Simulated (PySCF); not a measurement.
The calculation's input:

```
{"job": {"kind": "nmr", "xc": "PBE0", "basis": "pcSseg-1"}, "charge": 0, "multiplicity": 1}
B     -2.837641    -0.493158    -0.112986
Si    -2.093730     1.215127     0.455104
B     -0.110906     1.126449     0.476838
O      0.411631    -0.093156     0.504043
C      1.792959    -0.392535     0.513285
C      2.187368    -1.082215    -0.786813
H     -3.107268    -1.342433     0.647750
H     -2.962688    -0.756374    -1.248517
H     -2.526005     2.355481    -0.389751
H     -2.565350     1.679384     1.782828
H      0.604193     2.075398     0.474742
H      1.975405    -1.058682     1.364608
H      2.377170     0.526802     0.650444
H      1.594684    -1.982880    -0.926532
H      3.239725    -1.350817    -0.759811
H      2.012857    -0.417449    -1.629971
```

Command:

```sh
OMP_NUM_THREADS=1 python probes_run.py task.json out
```

Geometry: GFN2-xTB.

These are results of PBE0/pcSseg-1, SCF density, gas phase, non-relativistic in PySCF, not measurements.

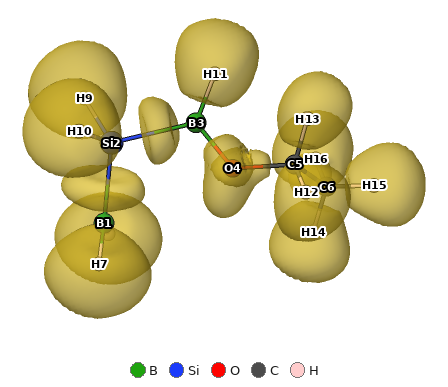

C$_{2}$H$_{10}$B$_{2}$OSi. Isosurface of the ELF at 0.75 (yellow), seen at a tilt. Only the valence region is drawn (cores and ρ < 0.01 e/Å³ removed).

Question: Identify the bonds, lone pairs and shells in this picture.

Answer: The surface consists of two regions between bonded B–Si atoms (shared pairs), one region between bonded C–C atoms (shared pairs), ten regions around hydrogen nuclei and one region on O in which the atom's valence shell and bonds are merged.

Values along some short contacts:
B–O (1.33 Å): the ELF peaks at about 0.90 between the atoms, as expected for a polar covalent bond. C–O (1.41 Å): the ELF peaks at about 0.90 between the atoms (a shared but strongly polarised pair).

The PBE0/pcSseg-1 NMR shielding run behind this (16 atoms in its input) took 23 s of wall time on one thread of Arm Neoverse V2, with a peak memory of 0.73 GiB. The host was shared, so the time is rough.
